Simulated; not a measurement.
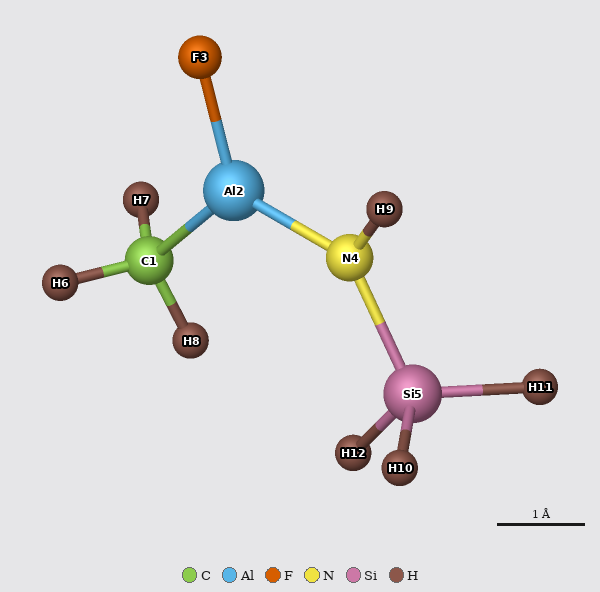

The starting structure (ball-and-stick view, seen at a tilt; atoms are numbered from 1 in the order of the input). Sticks mark near contacts. Bond lengths as drawn: Al–C 1.93 Å, Al–F 1.67 Å, Al–N 1.78 Å, C–H 1.10 Å, H–N 1.02 Å, H–Si 1.49 to 1.50 Å and N–Si 1.74 Å.

# CH7AlFNSi: nudged elastic band

System: CH7AlFNSi.
Method: RKS PBE0-D4/def2-SVP.

It belongs to a series of runs on one base structure; here: band between the two ends. Figures and captions count atoms from 1; the log counts them from 0 in places.

### Input file
```yaml
crystal:
  periodic: [false, false, false]
  atoms:
    - { symbol: C, position_ang: [-0.861063, -1.888063, 0.391731] }
    - { symbol: Al, position_ang: [-0.001657, -0.38392, 1.253196] }
    - { symbol: F, position_ang: [0.250747, -0.386736, 2.90393] }
    - { symbol: "N", position_ang: [0.590636, 1.077727, 0.418748] }
    - { symbol: Si, position_ang: [0.557398, 1.508769, -1.265229] }
    - { symbol: H, position_ang: [-0.192721, -2.765276, 0.392655] }
    - { symbol: H, position_ang: [-1.774371, -2.184445, 0.93211] }
    - { symbol: H, position_ang: [-1.132039, -1.675612, -0.653559] }
    - { symbol: H, position_ang: [1.029513, 1.774557, 1.019687] }
    - { symbol: H, position_ang: [1.928429, 1.688869, -1.840961] }
    - { symbol: H, position_ang: [-0.195215, 2.778931, -1.517308] }
    - { symbol: H, position_ang: [-0.122657, 0.399799, -2.001001] }
basis:
  gaussian: { orbitals: def2-SVP }
hamiltonian:
  xc: pbe0
  dispersion: d4
neb:
  order_check: false
  images: 5
  f_tol: 0.03
  max_iterations: 60
  final_atoms:
    - { symbol: C, position_ang: [-1.08873797, -2.1856849, 0.70660549] }
    - { symbol: Al, position_ang: [-0.01136497, -0.57487216, 0.71763026] }
    - { symbol: F, position_ang: [0.9070945, -0.20013883, 2.05903825] }
    - { symbol: "N", position_ang: [0.07244473, 0.56590116, -0.649759] }
    - { symbol: Si, position_ang: [0.95203431, 2.05962924, -0.83731823] }
    - { symbol: H, position_ang: [-0.45898263, -3.07967273, 0.84722] }
    - { symbol: H, position_ang: [-1.81200307, -2.17489864, 1.53858887] }
    - { symbol: H, position_ang: [-1.65332799, -2.31444497, -0.22983795] }
    - { symbol: H, position_ang: [-0.49443011, 0.32142792, -1.46006966] }
    - { symbol: H, position_ang: [0.03789024, 3.2326937, -1.02101598] }
    - { symbol: H, position_ang: [1.85822199, 2.02693349, -2.02987101] }
    - { symbol: H, position_ang: [1.76816097, 2.26772671, 0.39278796] }
  initial_path:
    images:
      - { positions_ang: [[-0.861063, -1.888063, 0.391731], [-0.001657, -0.38392, 1.253196], [0.250747, -0.386736, 2.90393], [0.590636, 1.077727, 0.418748], [0.557398, 1.508769, -1.265229], [-0.192721, -2.765276, 0.392655], [-1.774371, -2.184445, 0.93211], [-1.132039, -1.675612, -0.653559], [1.029513, 1.774557, 1.019687], [1.928429, 1.688869, -1.840961], [-0.195215, 2.778931, -1.517308], [-0.122657, 0.399799, -2.001001]] }
      - { positions_ang: [[-0.94496699, -1.74231188, 0.42615439], [0.12424939, -0.37319425, 1.22001168], [0.65082139, -0.61027088, 2.72701879], [0.64578339, 1.1984654, 0.44832729], [0.67413443, 1.44415667, -1.27116082], [-0.39150812, -2.61644586, 0.25723515], [-1.78297369, -2.01472914, 1.06398575], [-1.31895876, -1.38010448, -0.52515545], [0.37796765, 1.48474811, 0.99800548], [1.66249462, 2.01821421, -1.82096907], [-0.2340666, 2.10530695, -1.63568691], [0.6140233, 0.43076517, -1.85376727]] }
      - { positions_ang: [[-1.02887097, -1.59656075, 0.46057778], [0.25015579, -0.36246851, 1.18682736], [1.05089577, -0.83380577, 2.55010757], [0.70093078, 1.31920379, 0.47790658], [0.79087086, 1.37954433, -1.27709263], [-0.59029524, -2.46761572, 0.1218153], [-1.79157639, -1.84501329, 1.1958615], [-1.50587852, -1.08459696, -0.39675191], [-0.27357771, 1.19493923, 0.97632396], [1.39656023, 2.34755941, -1.80097714], [-0.2729182, 1.43168291, -1.75406583], [1.35070359, 0.46173134, -1.70653353]] }
      - { positions_ang: [[-1.11277496, -1.45080963, 0.49500116], [0.37606218, -0.35174276, 1.15364303], [1.45097016, -1.05734065, 2.37319636], [0.75607817, 1.43994219, 0.50748587], [0.9076073, 1.314932, -1.28302445], [-0.78908237, -2.31878559, -0.01360455], [-1.80017908, -1.67529743, 1.32773725], [-1.69279828, -0.78908945, -0.26834836], [-0.92512306, 0.90513034, 0.95464244], [1.13062585, 2.67690462, -1.78098521], [-0.3117698, 0.75805886, -1.87244474], [2.08738389, 0.49269751, -1.5592998]] }
      - { positions_ang: [[-1.10476263, -1.69576805, 0.56553594], [0.2469198, -0.42611923, 1.00830544], [1.26967827, -0.77160671, 2.26847699], [0.52820036, 1.14859518, 0.12173758], [0.9224163, 1.56316441, -1.13445571], [-0.67904912, -2.57241463, 0.27333697], [-1.80412041, -1.84183117, 1.39802112], [-1.67964152, -1.29754129, -0.25551156], [-0.78155875, 0.71056287, 0.14973841], [0.76638065, 2.86216764, -1.52766214], [0.4115608, 1.18101707, -1.92492016], [1.98097625, 1.08437391, -0.90860388]] }
      - { positions_ang: [[-1.0967503, -1.94072647, 0.63607072], [0.11777741, -0.5004957, 0.86296785], [1.08838638, -0.48587277, 2.16375762], [0.30032254, 0.85724817, -0.26401071], [0.93722531, 1.81139682, -0.98588697], [-0.56901587, -2.82604368, 0.56027849], [-1.80806174, -2.0083649, 1.46830499], [-1.66648475, -1.80599313, -0.24267475], [-0.63799443, 0.5159954, -0.65516563], [0.40213544, 3.04743067, -1.27433906], [1.1348914, 1.60397528, -1.97739559], [1.87456861, 1.67605031, -0.25790796]] }
      - { positions_ang: [[-1.08873797, -2.1856849, 0.70660549], [-0.01136497, -0.57487216, 0.71763026], [0.9070945, -0.20013883, 2.05903825], [0.07244473, 0.56590116, -0.649759], [0.95203431, 2.05962924, -0.83731823], [-0.45898263, -3.07967273, 0.84722], [-1.81200307, -2.17489864, 1.53858887], [-1.65332799, -2.31444497, -0.22983795], [-0.49443011, 0.32142792, -1.46006966], [0.03789024, 3.2326937, -1.02101598], [1.85822199, 2.02693349, -2.02987101], [1.76816097, 2.26772671, 0.39278796]] }
```

Machine: 2 threads of Intel Xeon (Sapphire Rapids), 16 GiB of memory available, shared host.

Run as:
```bash
dft run input.yaml --threads 2 --pin off --max-ram 3072MiB --backend cpu --events-out ev --progress --plain --runs-dir out
```

### The program's output
```
Engine: dft, x86_64-unknown-linux-gnu
Functional definition: PBE0
  parameter a = 0.25
  parameter kappa = 0.804
  parameter beta = 0.06672455060314922
  exchange = (1 - a)*pbe_x(kappa = kappa, mu = beta*pi^2/3) + a*exact_x
  correlation = pbe_c(beta = beta)
1182 factors; integrals over basis functions are off by at most 3.3e-4 eV
mean field evaluation 1: about -19804.7543 eV, gradient 7.2e1 eV
mean field evaluation 2: about -19793.9693 eV, gradient 9.8e1 eV
mean field evaluation 4: about -19815.4613 eV, gradient 4.6e0 eV
mean field evaluation 8: about -19815.5219 eV, gradient 2.6e-2 eV
mean field -19815.52187345 eV, -728.2069974061 hartree, gradient 1.1e-5 eV, S^2 0.000000; 0 other end points of the search recorded, 0 dependent functions left out
the calculation of the forces begins
reference -19815.52190758 eV, -728.2069986604 hartree; 28, 28 occupied and 85, 85 virtual orbitals, 1182 factors
1182 factors; integrals over basis functions are off by at most 4.2e-4 eV
mean field evaluation 16: about -19804.7147 eV, gradient 7.2e1 eV
mean field -19815.49483635 eV, -728.2060038111 hartree, gradient 1.5e-5 eV, S^2 0.000000; 0 other end points of the search recorded, 0 dependent functions left out
[... from here on the field's lines of each further geometry are left out, up to the last ...]
NEB iter   1: max|band force component| = 4.208e1 eV/Å  barrier→ = 12.8372 eV  barrier← = 12.8043 eV  Δτ_max = 0.2000 Å  (177 SCF iters)
NEB iter   2: max|band force component| = 9.010e0 eV/Å  barrier→ = 4.3036 eV  barrier← = 4.2707 eV  Δτ_max = 0.2000 Å  (153 SCF iters)
NEB iter   3: max|band force component| = 4.064e0 eV/Å  barrier→ = 1.7802 eV  barrier← = 1.7474 eV  Δτ_max = 0.2000 Å  (150 SCF iters)
NEB iter   4: max|band force component| = 8.230e0 eV/Å  barrier→ = 1.5851 eV  barrier← = 1.5522 eV  Δτ_max = 0.0999 Å  (141 SCF iters)
NEB iter   5: max|band force component| = 1.469e0 eV/Å  barrier→ = 0.9970 eV  barrier← = 0.9641 eV  Δτ_max = 0.2000 Å  (138 SCF iters)
NEB iter   6: max|band force component| = 7.562e-1 eV/Å  barrier→ = 0.7006 eV  barrier← = 0.6678 eV  Δτ_max = 0.1997 Å  (137 SCF iters)
NEB iter   7: max|band force component| = 1.060e0 eV/Å  barrier→ = 0.5170 eV  barrier← = 0.4841 eV  Δτ_max = 0.0998 Å  (137 SCF iters)
NEB iter   8: max|band force component| = 4.886e-1 eV/Å  barrier→ = 0.4582 eV  barrier← = 0.4254 eV  CI = image 3  Δτ_max = 0.2000 Å  (141 SCF iters)
NEB iter   9: max|band force component| = 4.857e-1 eV/Å  barrier→ = 0.3900 eV  barrier← = 0.3571 eV  CI = image 3  Δτ_max = 0.2000 Å  (139 SCF iters)
NEB iter  10: max|band force component| = 3.142e-1 eV/Å  barrier→ = 0.3369 eV  barrier← = 0.3040 eV  CI = image 3  Δτ_max = 0.1937 Å  (136 SCF iters)
NEB iter  11: max|band force component| = 3.593e-1 eV/Å  barrier→ = 0.3108 eV  barrier← = 0.2780 eV  CI = image 3  Δτ_max = 0.1005 Å  (139 SCF iters)
NEB iter  12: max|band force component| = 3.905e-1 eV/Å  barrier→ = 0.2986 eV  barrier← = 0.2658 eV  CI = image 3  Δτ_max = 0.0500 Å  (140 SCF iters)
NEB iter  13: max|band force component| = 1.850e-1 eV/Å  barrier→ = 0.2932 eV  barrier← = 0.2603 eV  CI = image 3  Δτ_max = 0.1003 Å  (141 SCF iters)
NEB iter  14: max|band force component| = 4.463e-1 eV/Å  barrier→ = 0.2850 eV  barrier← = 0.2522 eV  CI = image 3  Δτ_max = 0.0500 Å  (139 SCF iters)
NEB iter  15: max|band force component| = 1.020e-1 eV/Å  barrier→ = 0.2815 eV  barrier← = 0.2486 eV  CI = image 3  Δτ_max = 0.1001 Å  (139 SCF iters)
NEB iter  16: max|band force component| = 1.074e-1 eV/Å  barrier→ = 0.2765 eV  barrier← = 0.2437 eV  CI = image 3  Δτ_max = 0.0500 Å  (140 SCF iters)
NEB iter  17: max|band force component| = 5.373e-2 eV/Å  barrier→ = 0.2748 eV  barrier← = 0.2419 eV  CI = image 3  Δτ_max = 0.0500 Å  (140 SCF iters)
NEB iter  18: max|band force component| = 4.448e-2 eV/Å  barrier→ = 0.2735 eV  barrier← = 0.2406 eV  CI = image 3  Δτ_max = 0.0500 Å  (135 SCF iters)
NEB iter  19: max|band force component| = 6.973e-2 eV/Å  barrier→ = 0.2727 eV  barrier← = 0.2398 eV  CI = image 3  Δτ_max = 0.0250 Å  (140 SCF iters)
NEB iter  20: max|band force component| = 4.394e-2 eV/Å  barrier→ = 0.2724 eV  barrier← = 0.2395 eV  CI = image 3  Δτ_max = 0.0250 Å  (137 SCF iters)
NEB iter  21: max|band force component| = 3.092e-2 eV/Å  barrier→ = 0.2722 eV  barrier← = 0.2393 eV  CI = image 3  Δτ_max = 0.0250 Å  (131 SCF iters)
NEB iter  22: max|band force component| = 3.662e-2 eV/Å  barrier→ = 0.2720 eV  barrier← = 0.2392 eV  CI = image 3  Δτ_max = 0.0125 Å  (120 SCF iters)
the calculation of the forces begins
reference -19815.45772444 eV, -728.2046399736 hartree; 28, 28 occupied and 85, 85 virtual orbitals, 1182 factors
1182 factors; integrals over basis functions are off by at most 4.9e-4 eV
mean field -19815.25487993 eV, -728.1971855753 hartree, gradient 1.0e-5 eV, S^2 0.000000; 1 other end points of the search recorded, 0 dependent functions left out
the calculation of the forces begins
reference -19815.25491501 eV, -728.1971868645 hartree; 28, 28 occupied and 85, 85 virtual orbitals, 1182 factors
NEB iter  23: max|band force component| = 2.938e-2 eV/Å  barrier→ = 0.2719 eV  barrier← = 0.2390 eV  CI = image 3  Δτ_max = 0.0000 Å  (240 SCF iters)
```

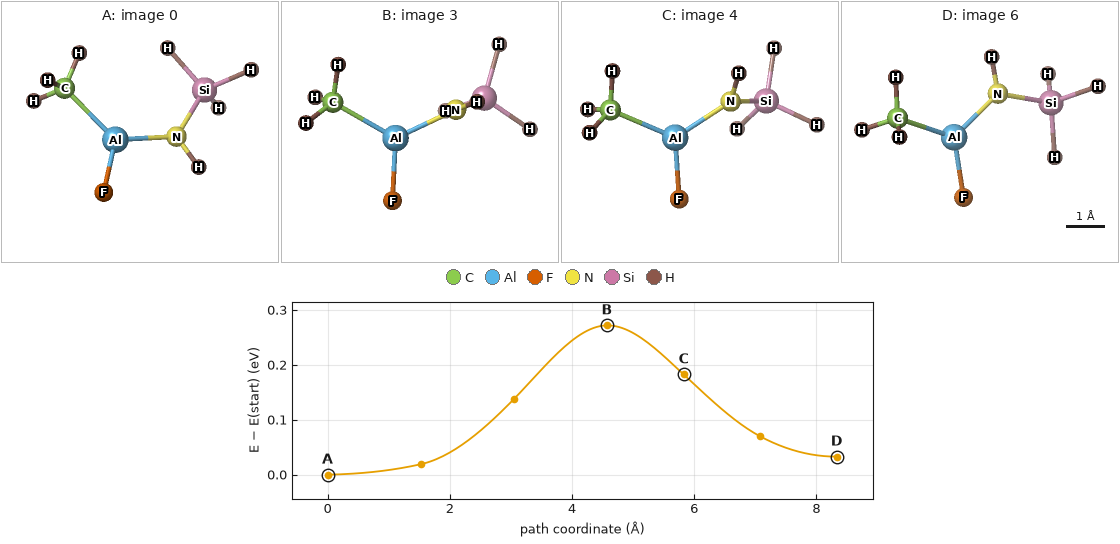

Images of the last band (counted from 0; ball-and-stick, seen at a tilt) above the energy along the path; the line is a cubic interpolation that uses the forces. The highest image is number 3, 0.272 eV above the start and 0.239 eV above the end (the climbing image); the end lies 0.033 eV above the start. The path is 8.34 Å long. The band converged in 23 iterations.

```
Total energy: -19815.45484472 eV, -728.2045341457 hartree
Atom 0 at    -1.173449    -1.857083     0.774013 Å, force     0.001689    -0.000652    -0.001486 eV/Å
Atom 1 at     0.057408    -0.382269     1.016245 Å, force     0.003784    -0.000763    -0.003966 eV/Å
Atom 2 at     1.274095    -0.589629     2.141926 Å, force    -0.001876     0.000763     0.000860 eV/Å
Atom 3 at     0.017491     1.167278     0.108275 Å, force    -0.005944    -0.000393     0.009959 eV/Å
Atom 4 at     0.943288     1.499045    -1.319003 Å, force     0.002319     0.000578    -0.000906 eV/Å
Atom 5 at    -0.752124    -2.566508     0.040425 Å, force    -0.002669     0.001729    -0.002188 eV/Å
Atom 6 at    -1.333667    -2.419645     1.706703 Å, force     0.001186    -0.000910     0.000623 eV/Å
Atom 7 at    -2.148710    -1.529824     0.382400 Å, force    -0.000999    -0.000251     0.001755 eV/Å
Atom 8 at    -0.522249     1.948573     0.473511 Å, force     0.003816     0.002057    -0.003711 eV/Å
Atom 9 at     2.011991     2.531997    -1.133053 Å, force    -0.001860     0.001011    -0.000165 eV/Å
Atom 10 at     0.101435     1.942217    -2.476177 Å, force     0.000240    -0.002172    -0.001610 eV/Å
Atom 11 at     1.601490     0.200448    -1.681266 Å, force     0.000313    -0.000995     0.000836 eV/Å
Dipole moment:    -0.433277     0.077796    -0.079082 e Å
this run last wrote the band of iteration 23 to [file]
```

### The last band as extended XYZ (Å, eV, eV/Å)
```
12
Properties=species:S:1:pos:R:3:forces:R:3 image=0 energy=-19815.72672
C    -0.8611   -1.8881    0.3917    0.0031  -0.0034   0.0018
Al   -0.0017   -0.3839    1.2532    0.0002   0.0050  -0.0063
F     0.2507   -0.3867    2.9039    0.0009  -0.0005   0.0025
N     0.5906    1.0777    0.4187    0.0015  -0.0041   0.0067
Si    0.5574    1.5088   -1.2652   -0.0019   0.0013   0.0008
H    -0.1927   -2.7653    0.3927   -0.0009   0.0001   0.0008
H    -1.7744   -2.1844    0.9321   -0.0021   0.0025   0.0001
H    -1.1320   -1.6756   -0.6536    0.0007  -0.0001  -0.0010
H     1.0295    1.7746    1.0197   -0.0027  -0.0030  -0.0034
H     1.9284    1.6889   -1.8410    0.0025   0.0002  -0.0011
H    -0.1952    2.7789   -1.5173   -0.0017   0.0019  -0.0005
H    -0.1227    0.3998   -2.0010    0.0005   0.0001  -0.0004
12
Properties=species:S:1:pos:R:3:forces:R:3 image=1 energy=-19815.70770
C    -0.9532   -1.8316    0.4164   -0.0014   0.0012  -0.0015
Al   -0.0251   -0.3629    1.2712   -0.0005   0.0001   0.0136
F     0.2559   -0.3696    2.9170   -0.0124   0.0068   0.0026
N     0.5711    1.0868    0.4200    0.0071   0.0157  -0.0155
Si    0.6579    1.4326   -1.2824   -0.0024  -0.0012   0.0071
H    -0.2722   -2.4350   -0.2060    0.0082   0.0022   0.0012
H    -1.4109   -2.5032    1.1592    0.0094  -0.0037  -0.0057
H    -1.7519   -1.4637   -0.2478    0.0046   0.0002  -0.0100
H     0.9349    1.8315    1.0127    0.0041  -0.0075   0.0087
H     1.9689    2.0638   -1.6343    0.0043  -0.0209  -0.0061
H    -0.4172    2.3559   -1.7700   -0.0055   0.0059   0.0077
H     0.5188    0.1402   -2.0219   -0.0155   0.0011  -0.0020
12
Properties=species:S:1:pos:R:3:forces:R:3 image=2 energy=-19815.58921
C    -1.0639   -1.8912    0.5683    0.0132   0.0077  -0.0170
Al   -0.0119   -0.3761    1.1579   -0.0030  -0.0031   0.0248
F     0.6716   -0.4256    2.6816   -0.0596   0.0265   0.0407
N     0.2553    1.1556    0.2728    0.0114  -0.0113   0.0384
Si    0.7964    1.4672   -1.3486   -0.0067  -0.0002  -0.0191
H    -0.5811   -2.4653   -0.2387    0.0190   0.0083  -0.0147
H    -1.2415   -2.5802    1.4089    0.0106  -0.0121  -0.0199
H    -2.0433   -1.5587    0.1869    0.0130  -0.0027  -0.0153
H     0.3410    1.9704    0.8786    0.0564   0.0232   0.0087
H     1.9216    2.4555   -1.3312    0.0029  -0.0285  -0.0224
H    -0.2526    2.0139   -2.2676   -0.0262  -0.0031   0.0159
H     1.2852    0.1790   -1.9349   -0.0310  -0.0047  -0.0201
12
Properties=species:S:1:pos:R:3:forces:R:3 image=3 energy=-19815.45481
C    -1.1734   -1.8571    0.7740    0.0017  -0.0007  -0.0015
Al    0.0574   -0.3823    1.0162    0.0038  -0.0008  -0.0040
F     1.2741   -0.5896    2.1419   -0.0019   0.0008   0.0009
N     0.0175    1.1673    0.1083   -0.0059  -0.0004   0.0100
Si    0.9433    1.4990   -1.3190    0.0023   0.0006  -0.0009
H    -0.7521   -2.5665    0.0404   -0.0027   0.0017  -0.0022
H    -1.3337   -2.4196    1.7067    0.0012  -0.0009   0.0006
H    -2.1487   -1.5298    0.3824   -0.0010  -0.0003   0.0018
H    -0.5222    1.9486    0.4735    0.0038   0.0021  -0.0037
H     2.0120    2.5320   -1.1331   -0.0019   0.0010  -0.0002
H     0.1014    1.9422   -2.4762    0.0002  -0.0022  -0.0016
H     1.6015    0.2004   -1.6813    0.0003  -0.0010   0.0008
12
Properties=species:S:1:pos:R:3:forces:R:3 image=4 energy=-19815.54415
C    -1.1622   -1.9640    0.8382   -0.0144   0.0032   0.0139
Al   -0.0344   -0.3944    0.9308    0.0106  -0.0131  -0.0081
F     1.2514   -0.4034    1.9939    0.0367  -0.0164  -0.0368
N    -0.1816    1.0342   -0.1359   -0.0095  -0.0011  -0.0153
Si    1.0617    1.6758   -1.1694    0.0098   0.0096   0.0077
H    -0.5871   -2.7394    0.3006   -0.0221  -0.0084   0.0092
H    -1.4159   -2.3841    1.8230   -0.0094   0.0083   0.0159
H    -2.0895   -1.7992    0.2690   -0.0165   0.0048   0.0174
H    -1.1106    1.4055   -0.3212   -0.0119  -0.0428  -0.0338
H     1.6217    2.9969   -0.7453   -0.0143   0.0209   0.0175
H     0.5458    1.8381   -2.5665    0.0150   0.0081  -0.0002
H     2.1778    0.6785   -1.1832    0.0259   0.0268   0.0125
12
Properties=species:S:1:pos:R:3:forces:R:3 image=5 energy=-19815.65700
C    -1.1324   -2.1071    0.7973   -0.0083   0.0006   0.0036
Al   -0.1072   -0.4652    0.8011    0.0107  -0.0086  -0.0028
F     0.9537   -0.1528    2.0502    0.0212  -0.0122  -0.0144
N    -0.1507    0.7465   -0.5067    0.0081  -0.0053  -0.0138
Si    1.0679    1.9010   -0.9763    0.0033   0.0102   0.0055
H    -0.4383   -2.9509    0.6414   -0.0156  -0.0101   0.0043
H    -1.6440   -2.2908    1.7547   -0.0074   0.0091   0.0077
H    -1.8797   -2.1437   -0.0103   -0.0122   0.0034   0.0075
H    -0.9449    0.7059   -1.1422    0.0090  -0.0221  -0.0092
H     0.7531    3.3142   -0.5933   -0.0215   0.0046   0.0017
H     1.2491    1.8765   -2.4630    0.0096   0.0091   0.0015
H     2.3503    1.5111   -0.3189    0.0030   0.0211   0.0083
12
Properties=species:S:1:pos:R:3:forces:R:3 image=6 energy=-19815.69385
C    -1.0887   -2.1857    0.7066    0.0021   0.0084   0.0033
Al   -0.0114   -0.5749    0.7176    0.0062  -0.0181  -0.0076
F     0.9071   -0.2001    2.0590   -0.0035   0.0049  -0.0036
N     0.0724    0.5659   -0.6498    0.0028   0.0124   0.0053
Si    0.9520    2.0596   -0.8373   -0.0048  -0.0058   0.0015
H    -0.4590   -3.0797    0.8472    0.0001   0.0063  -0.0005
H    -1.8120   -2.1749    1.5386   -0.0010  -0.0030  -0.0016
H    -1.6533   -2.3144   -0.2298    0.0002  -0.0005   0.0005
H    -0.4944    0.3214   -1.4601   -0.0073  -0.0080   0.0021
H     0.0379    3.2327   -1.0210   -0.0010   0.0067   0.0001
H     1.8582    2.0269   -2.0299    0.0069  -0.0026  -0.0027
H     1.7682    2.2677    0.3928   -0.0006  -0.0006   0.0032
```

### Summary

```csv
quantity,value
outcome,converged
"highest image above the start",0.272 eV
"highest image above the end",0.239 eV
wall time,4.7 min (CPU time 9 min)
peak memory,0.29 GiB
```

### Notes

Whether the highest image is a saddle point, and of what order, was not checked.
